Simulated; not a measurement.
**Molecular dynamics of C2H8Ge (part 1 of 3)**

- system: C2H8Ge
- method: RHF/def2-SVP

One setting was made poor on purpose. It belongs to a series of runs on one base structure; here: dynamics from the last frame of an earlier run. Figures and captions count atoms from 1; the log counts them from 0 in places.

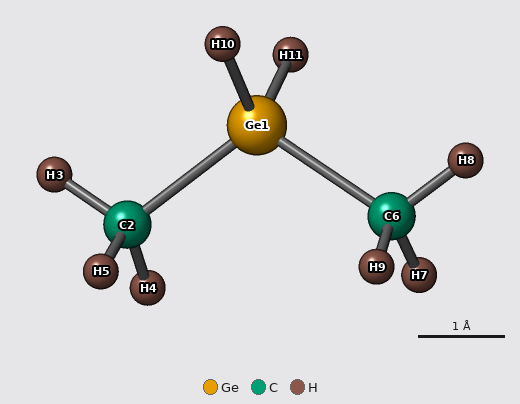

Figure 1. The input geometry (ball-and-stick view, seen at a tilt; atoms are numbered from 1 in the order of the input). Sticks mark near contacts. Bond lengths as drawn: C–Ge 1.94 to 1.98 Å, C–H 1.09 to 1.10 Å and Ge–H 1.54 to 1.55 Å.

Input
```yaml
crystal:
  periodic: [false, false, false]
  atoms:
    - { symbol: Ge, position_ang: [0.09095, -0.06162, 0.055416] }
    - { symbol: C, position_ang: [-0.05612, 0.412421, 1.934021] }
    - { symbol: H, position_ang: [-1.055021, 0.194686, 2.309566] }
    - { symbol: H, position_ang: [0.656651, -0.14636, 2.560448] }
    - { symbol: H, position_ang: [0.133548, 1.471408, 2.079927] }
    - { symbol: C, position_ang: [1.922415, 0.273365, -0.616828] }
    - { symbol: H, position_ang: [2.654618, -0.328153, -0.076391] }
    - { symbol: H, position_ang: [2.015664, -0.019002, -1.670393] }
    - { symbol: H, position_ang: [2.233374, 1.316096, -0.542025] }
    - { symbol: H, position_ang: [-0.892412, 0.82468, -0.752891] }
    - { symbol: H, position_ang: [-0.244616, -1.550277, -0.154068] }
basis:
  gaussian: { orbitals: def2-SVP }
hamiltonian:
  xc: hf
md:
  timestep: 3.0
  n_steps: 40
  ensemble: nvt_langevin
  temperature: 1500.0
  initial_velocities: maxwell_boltzmann
  seed: 584260
  friction: 0.001
```

Hardware: 1 thread of Intel Xeon @ 2.60GHz (Ice Lake), 24 GiB of memory available, shared host.

Launch command:
```bash
dft run input.yaml --threads 1 --pin off --max-ram 2048MiB --backend cpu --events-out ev --progress --plain --runs-dir out
```

Output
```
Engine: dft, x86_64-unknown-linux-gnu
Functional definition: HF
  exchange = exact_x
  correlation = 0
1101 factors; integrals over basis functions are off by at most 4.1e-4 eV
mean field evaluation 1: about -58650.3265 eV, gradient 2.8e1 eV
mean field evaluation 2: about -58650.3671 eV, gradient 2.8e1 eV
mean field evaluation 4: about -58652.5520 eV, gradient 2.6e0 eV
mean field evaluation 8: about -58652.5770 eV, gradient 6.2e-5 eV
mean field -58652.57700620 eV, -2155.4424488331 hartree, gradient 2.1e-5 eV, S^2 0.000000; 0 other end points of the search recorded, 0 dependent functions left out
the calculation of the forces begins
reference -58652.57700620 eV, -2155.4424488331 hartree; 26, 26 occupied and 74, 74 virtual orbitals, 1101 factors
md step     0: t =     0.00 fs  T =  1363.6 K  F+E_penalty+E_count = -58652.57700620 eV  E_kin = 1.938900 eV  (29 SCF iters)
these checks for a lower state are left out or cut short: starts, cluster_reference, orbital_swaps, neighbouring_geometries, increment
1101 factors; integrals over basis functions are off by at most 1.1e-3 eV
mean field evaluation 16: about -58650.1190 eV, gradient 3.4e-3 eV
mean field -58650.11898052 eV, -2155.3521180557 hartree, gradient 1.1e-5 eV, S^2 0.000000; 0 other end points of the search recorded, 0 dependent functions left out
[... from here on the field's lines of each further geometry are left out, up to the last ...]
md step     1: t =     3.00 fs  T =  1198.4 K  F+E_penalty+E_count = -58650.11898052 eV  E_kin = 1.703914 eV  (29 SCF iters)
md step     2: t =     6.00 fs  T =  2929.5 K  F+E_penalty+E_count = -58648.63438916 eV  E_kin = 4.165367 eV  (35 SCF iters)
md step     3: t =     9.00 fs  T =  4287.0 K  F+E_penalty+E_count = -58643.46410301 eV  E_kin = 6.095461 eV  (36 SCF iters)
md step     4: t =    12.00 fs  T = 20578.8 K  F+E_penalty+E_count = -58639.05916781 eV  E_kin = 29.260126 eV  (41 SCF iters)
md step     5: t =    15.00 fs  T = 18621.0 K  F+E_penalty+E_count = -58636.96784429 eV  E_kin = 26.476444 eV  (45 SCF iters)
md step     6: t =    18.00 fs  T = 18489.0 K  F+E_penalty+E_count = -58636.84009451 eV  E_kin = 26.288829 eV  (40 SCF iters)
md step     7: t =    21.00 fs  T = 18877.1 K  F+E_penalty+E_count = -58637.58976918 eV  E_kin = 26.840560 eV  (40 SCF iters)
md step     8: t =    24.00 fs  T = 20049.3 K  F+E_penalty+E_count = -58639.61101595 eV  E_kin = 28.507324 eV  (43 SCF iters)
md step     9: t =    27.00 fs  T = 241053.8 K  F+E_penalty+E_count = -58611.76703460 eV  E_kin = 342.744816 eV  (45 SCF iters)
md step    10: t =    30.00 fs  T = 990829.1 K  F+E_penalty+E_count = -58622.51781215 eV  E_kin = 1408.820259 eV  (97 SCF iters)
md step    11: t =    33.00 fs  T = 1064501.5 K  F+E_penalty+E_count = -58621.60590177 eV  E_kin = 1513.572034 eV  (102 SCF iters)
md step    12: t =    36.00 fs  T = 1101371.7 K  F+E_penalty+E_count = -58608.38610470 eV  E_kin = 1565.996312 eV  (507 SCF iters)
md step    13: t =    39.00 fs  T = 1267954.0 K  F+E_penalty+E_count = -58616.94702522 eV  E_kin = 1802.853068 eV  (179 SCF iters)
md step    14: t =    42.00 fs  T = 1259468.2 K  F+E_penalty+E_count = -58614.98411240 eV  E_kin = 1790.787441 eV  (108 SCF iters)
md step    15: t =    45.00 fs  T = 1251443.4 K  F+E_penalty+E_count = -58614.29241672 eV  E_kin = 1779.377269 eV  (174 SCF iters)
md step    16: t =    48.00 fs  T = 1244659.8 K  F+E_penalty+E_count = -58613.29489045 eV  E_kin = 1769.731936 eV  (216 SCF iters)
md step    17: t =    51.00 fs  T = 1237898.5 K  F+E_penalty+E_count = -58612.98141048 eV  E_kin = 1760.118307 eV  (227 SCF iters)
md step    18: t =    54.00 fs  T = 1231186.6 K  F+E_penalty+E_count = -58612.15099618 eV  E_kin = 1750.574993 eV  (246 SCF iters)
md step    19: t =    57.00 fs  T = 1223670.8 K  F+E_penalty+E_count = -58610.36757568 eV  E_kin = 1739.888573 eV  (309 SCF iters)
md step    20: t =    60.00 fs  T = 1215203.6 K  F+E_penalty+E_count = -58606.50655040 eV  E_kin = 1727.849405 eV  (352 SCF iters)
md step    21: t =    63.00 fs  T = 1213831.9 K  F+E_penalty+E_count = -58604.33860070 eV  E_kin = 1725.898985 eV  (292 SCF iters)
md step    22: t =    66.00 fs  T = 1206831.7 K  F+E_penalty+E_count = -58605.14015787 eV  E_kin = 1715.945721 eV  (304 SCF iters)
md step    23: t =    69.00 fs  T = 1201280.6 K  F+E_penalty+E_count = -58606.35360294 eV  E_kin = 1708.052752 eV  (304 SCF iters)
md step    24: t =    72.00 fs  T = 1192556.9 K  F+E_penalty+E_count = -58606.12279082 eV  E_kin = 1695.648907 eV  (388 SCF iters)
md step    25: t =    75.00 fs  T = 1185038.4 K  F+E_penalty+E_count = -58604.90382151 eV  E_kin = 1684.958725 eV  (325 SCF iters)
md step    26: t =    78.00 fs  T = 1176790.3 K  F+E_penalty+E_count = -58604.12461390 eV  E_kin = 1673.231086 eV  (322 SCF iters)
md step    27: t =    81.00 fs  T = 1170297.6 K  F+E_penalty+E_count = -58603.96217703 eV  E_kin = 1663.999344 eV  (379 SCF iters)
md step    28: t =    84.00 fs  T = 1164277.6 K  F+E_penalty+E_count = -58604.43266962 eV  E_kin = 1655.439672 eV  (355 SCF iters)
md step    29: t =    87.00 fs  T = 1155456.8 K  F+E_penalty+E_count = -58605.46753881 eV  E_kin = 1642.897783 eV  (346 SCF iters)
md step    30: t =    90.00 fs  T = 1149098.3 K  F+E_penalty+E_count = -58606.31961078 eV  E_kin = 1633.856953 eV  (384 SCF iters)
md step    31: t =    93.00 fs  T = 1140407.7 K  F+E_penalty+E_count = -58605.69275259 eV  E_kin = 1621.500067 eV  (323 SCF iters)
md step    32: t =    96.00 fs  T = 1133032.3 K  F+E_penalty+E_count = -58604.51685300 eV  E_kin = 1611.013355 eV  (329 SCF iters)
md step    33: t =    99.00 fs  T = 1124240.4 K  F+E_penalty+E_count = -58603.99992842 eV  E_kin = 1598.512485 eV  (392 SCF iters)
md step    34: t =   102.00 fs  T = 1116253.3 K  F+E_penalty+E_count = -58604.12166200 eV  E_kin = 1587.155935 eV  (362 SCF iters)
md step    35: t =   105.00 fs  T = 1109822.3 K  F+E_penalty+E_count = -58604.88331930 eV  E_kin = 1578.011909 eV  (426 SCF iters)
md step    36: t =   108.00 fs  T = 1105401.0 K  F+E_penalty+E_count = -58606.13032510 eV  E_kin = 1571.725413 eV  (332 SCF iters)
md step    37: t =   111.00 fs  T = 1096887.3 K  F+E_penalty+E_count = -58606.52589620 eV  E_kin = 1559.620136 eV  (392 SCF iters)
md step    38: t =   114.00 fs  T = 1089967.4 K  F+E_penalty+E_count = -58605.43048632 eV  E_kin = 1549.781026 eV  (518 SCF iters)
md step    39: t =   117.00 fs  T = 1083940.2 K  F+E_penalty+E_count = -58604.47948104 eV  E_kin = 1541.211187 eV  (487 SCF iters)
the calculation of the forces begins
reference -58604.17734916 eV, -2153.6637942435 hartree; 26, 26 occupied and 74, 74 virtual orbitals, 1077 factors
1077 factors; integrals over basis functions are off by at most 6.6e-4 eV
mean field evaluation 1568: about -58285.8413 eV, gradient 2.0e2 eV
mean field evaluation 1600: about -58604.1729 eV, gradient 1.4e0 eV
mean field evaluation 1632: about -58604.1687 eV, gradient 4.6e-1 eV
mean field evaluation 1664: about -58604.1773 eV, gradient 4.3e-7 eV
mean field evaluation 1696: about -58590.0676 eV, gradient 3.8e0 eV
mean field evaluation 1728: about -58585.9250 eV, gradient 1.2e1 eV
mean field evaluation 1760: about -58604.1759 eV, gradient 9.1e-2 eV
mean field -58604.17734916 eV, -2153.6637942435 hartree, gradient 2.2e-10 eV, S^2 0.000000; 3 other end points of the search recorded, 0 dependent functions left out
the calculation of the forces begins
reference -58604.17734916 eV, -2153.6637942435 hartree; 26, 26 occupied and 74, 74 virtual orbitals, 1077 factors
md step    40: t =   120.00 fs  T = 1077743.9 K  F+E_penalty+E_count = -58604.17734916 eV  E_kin = 1532.400874 eV  (495 SCF iters)
```

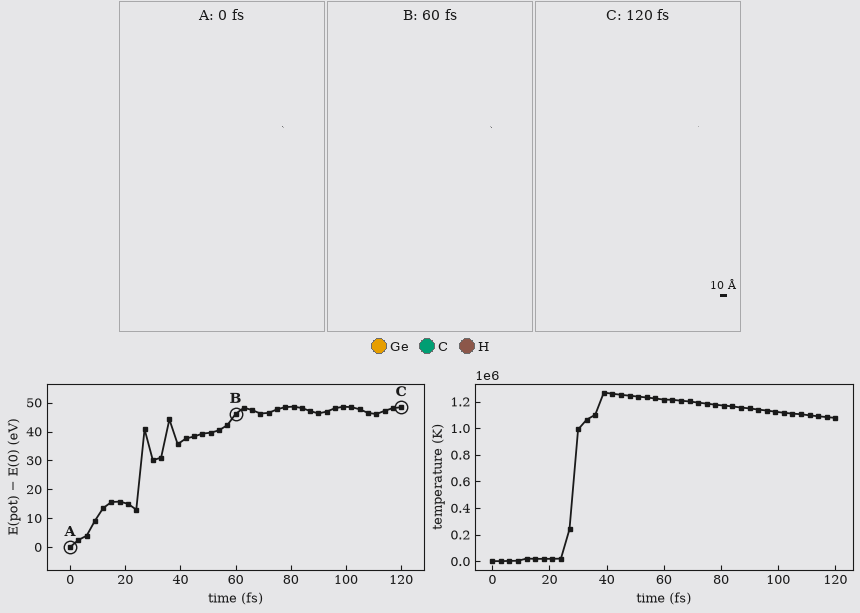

Figure 2. Frames of the molecular dynamics (ball-and-stick, seen at a tilt) above the curves, on which the letters mark them. The trajectory kept here has 41 frames over 120 fs. The temperature starts at 1364 K, ranges from 1198 to 1267954 K and averages 1148017 K over the second half. The potential energy ends 48.400 eV above its first value. After an unweighted best fit of the last frame on the first, the root-mean-square displacement is 143.51 Å, and H3 has moved furthest (391.30 Å).

```
Total energy: -58604.17734916 eV, -2153.6637942435 hartree
Atom 0 at     0.076513     0.174677    -0.377748 Å, force     0.510008     0.007653    -0.293759 eV/Å
Atom 1 at    18.285263   -38.456782    -5.287048 Å, force    -0.000000     0.000000    -0.000000 eV/Å
Atom 2 at  -178.325527   393.988089    -3.093581 Å, force     0.000014    -0.000030    -0.000005 eV/Å
Atom 3 at   -42.516964    71.794287   101.660963 Å, force     0.000150    -0.000233     0.000223 eV/Å
Atom 4 at    17.425801   -21.421156   191.032694 Å, force    -0.000150     0.000233    -0.000223 eV/Å
Atom 5 at    -2.148623     0.120863    -6.940788 Å, force     0.001297     0.000195     0.004130 eV/Å
Atom 6 at    11.207392     9.731367   -18.092475 Å, force    -1.503698     3.496934     0.548976 eV/Å
Atom 7 at    15.974775   -20.250116   -66.321736 Å, force    -0.000014     0.000030     0.000005 eV/Å
Atom 8 at    10.451103    11.490163   -17.816366 Å, force     1.503697    -3.496934    -0.548976 eV/Å
Atom 9 at     0.744561     1.561318    -0.647402 Å, force    -0.374248     0.704074     0.267169 eV/Å
Atom 10 at     1.373811    -0.302238    -1.151256 Å, force    -0.137057    -0.711922     0.022460 eV/Å
Dipole moment:    -0.026127    -0.002266     0.009833 e Å
```

Trajectory as extended XYZ (Å, eV, eV/Å), 41 frames, from step=0 to step=40
```
11
Properties=species:S:1:pos:R:3:forces:R:3 step=0 time_fs=0.0 energy=-58652.57701 temperature=1363.6
Ge    0.0910   -0.0616    0.0554    0.3464   0.2670  -0.5013
C    -0.0561    0.4124    1.9340    0.1591  -0.3160   0.6171
H    -1.0550    0.1947    2.3096   -0.1034   0.0099   0.0132
H     0.6567   -0.1464    2.5604   -0.1661   0.1375  -0.2631
H     0.1335    1.4714    2.0799    0.0381   0.2167  -0.0056
C     1.9224    0.2734   -0.6168    0.1012  -0.2797  -0.3037
H     2.6546   -0.3282   -0.0764   -0.0290  -0.0240   0.1650
H     2.0157   -0.0190   -1.6704   -0.1623   0.0835   0.1371
H     2.2334    1.3161   -0.5420   -0.1667   0.0715   0.0939
H    -0.8924    0.8247   -0.7529    0.0436  -0.2123   0.0630
H    -0.2446   -1.5503   -0.1541   -0.0608   0.0460  -0.0155
11
Properties=species:S:1:pos:R:3:forces:R:3 step=1 time_fs=3.0 energy=-58650.11898 temperature=1198.4
Ge    0.0822   -0.0635    0.0530    0.9529   2.3715  -0.5372
C    -0.0255    0.4113    1.9295   11.4680   1.6389  -0.8828
H    -0.8928    0.3398    2.1803  -11.3477  -1.0479   3.2022
H     0.5356   -0.3381    2.5848   -0.4303   1.2591  -0.9328
H     0.2545    1.5035    2.2309   -0.0030  -2.1444  -0.8900
C     1.9309    0.2693   -0.5841    1.7244   0.2831  -3.9370
H     2.7108   -0.3189    0.0015   -1.0284   0.8562  -0.9153
H     2.1218   -0.0440   -1.9611   -0.7556   0.9141   4.8935
H     2.1760    1.4009   -0.5518   -0.3248  -2.0593   0.0950
H    -0.9180    0.8613   -0.7096    0.2615  -0.2318   0.0673
H    -0.2864   -1.4425   -0.1959   -0.5170  -1.8394  -0.1628
11
Properties=species:S:1:pos:R:3:forces:R:3 step=2 time_fs=6.0 energy=-58648.63439 temperature=2929.5
Ge    0.0761   -0.0634    0.0497    0.4711   0.9396  -1.0520
C     0.0899    0.4226    1.9202   -5.0952  -2.0305   0.7523
H    -1.7082    0.3863    2.3316    4.2597   0.1434  -0.9685
H     0.3803   -0.4174    2.5233    0.2779  -0.1281   0.5949
H     0.3760    1.3514    2.3148    0.4208   1.3814   0.2846
C     1.9504    0.2698   -0.5782   -1.5253  -1.2985  -5.2027
H     2.6705   -0.2281   -0.0073    1.2819  -0.9262   0.9305
H     2.1503   -0.0049   -1.8305   -0.7616   0.5632   4.1075
H     2.1047    1.3084   -0.5530    0.3926   1.6424   0.2946
H    -0.9187    0.8854   -0.6597    0.2643  -0.1086  -0.0917
H    -0.3720   -1.4890   -0.2585    0.0137  -0.1782   0.3506
11
Properties=species:S:1:pos:R:3:forces:R:3 step=3 time_fs=9.0 energy=-58643.46410 temperature=4287.0
Ge    0.0712   -0.0617    0.0452    0.4558  -0.2314  -1.3204
C     0.1681    0.4188    1.9164   -2.7351  -1.3195   2.0242
H    -2.1508    0.4414    2.4061    2.9857   0.0740  -0.6584
H     0.2441   -0.5113    2.5086    0.1656   0.8847   0.1135
H     0.5399    1.3198    2.4418   -0.4908  -0.5567  -0.7264
C     1.9587    0.2606   -0.6095   -5.3025   7.6910  30.4313
H     2.7384   -0.2117    0.0606   -1.0816   0.5096  -0.6913
H     2.0995    0.0690   -1.3443    5.3866  -8.1443 -29.7495
H     2.0741    1.3463   -0.5305    0.1143  -0.1161   0.1776
H    -0.9001    0.9048   -0.6122    0.0092   0.1373  -0.3353
H    -0.4517   -1.5459   -0.3008    0.4930   1.0713   0.7346
11
Properties=species:S:1:pos:R:3:forces:R:3 step=4 time_fs=12.0 energy=-58639.05917 temperature=20578.8
Ge    0.0671   -0.0599    0.0385   -0.8649  -0.4303  -0.8502
C     0.2274    0.4059    1.9270   -2.4182  -1.1673   1.7481
H    -2.3249    0.4942    2.4355    2.4684   0.0319  -0.5673
H     0.1224   -0.5337    2.4964    0.5041   0.7581   0.1954
H     0.6618    1.2488    2.5104   -0.6033  -0.5938  -0.8927
C     1.9290    0.3068   -0.4207   -1.6155   0.3888  -1.4159
H     2.7206   -0.1509    0.0734    1.6185  -1.2802   0.3989
H     2.5046   -0.5625   -3.4180   -0.3787   0.5122   1.7801
H     2.0599    1.3662   -0.4936    0.4477   0.5967  -0.6314
H    -0.8824    0.9368   -0.5867    0.1493   0.2127  -0.4215
H    -0.4946   -1.5162   -0.2820    0.6926   0.9713   0.6565
11
Properties=species:S:1:pos:R:3:forces:R:3 step=5 time_fs=15.0 energy=-58636.96784 temperature=18621.0
Ge    0.0617   -0.0587    0.0301   -0.9147   1.9560   0.7204
C     0.2723    0.3855    1.9497   -3.6568  -1.7439  -1.6052
H    -2.2840    0.5444    2.4260    2.1095   0.0072  -0.4642
H     0.0450   -0.4901    2.4950    0.5339  -1.0873   1.0155
H     0.7242    1.1295    2.5048    0.8356   2.0009   0.7999
C     1.8893    0.3540   -0.2454    3.1715   0.6834  -0.1437
H     2.8414   -0.1942    0.1235   -2.0728   0.8617  -0.8662
H     2.8781   -1.1468   -5.3348   -0.0742   0.0847   0.3039
H     2.0913    1.4419   -0.5123   -0.1607  -1.6195   0.4817
H    -0.8465    0.9898   -0.6030    0.2693  -0.0097  -0.3193
H    -0.4787   -1.4046   -0.2057   -0.0404  -1.1335   0.0771
```

Cost: the run behind this (11 atoms in its input) needed 6.1 min of wall time on one thread of Intel Xeon at 2.6 GHz (Ice Lake). The machine was shared with other jobs. The program was a development build.
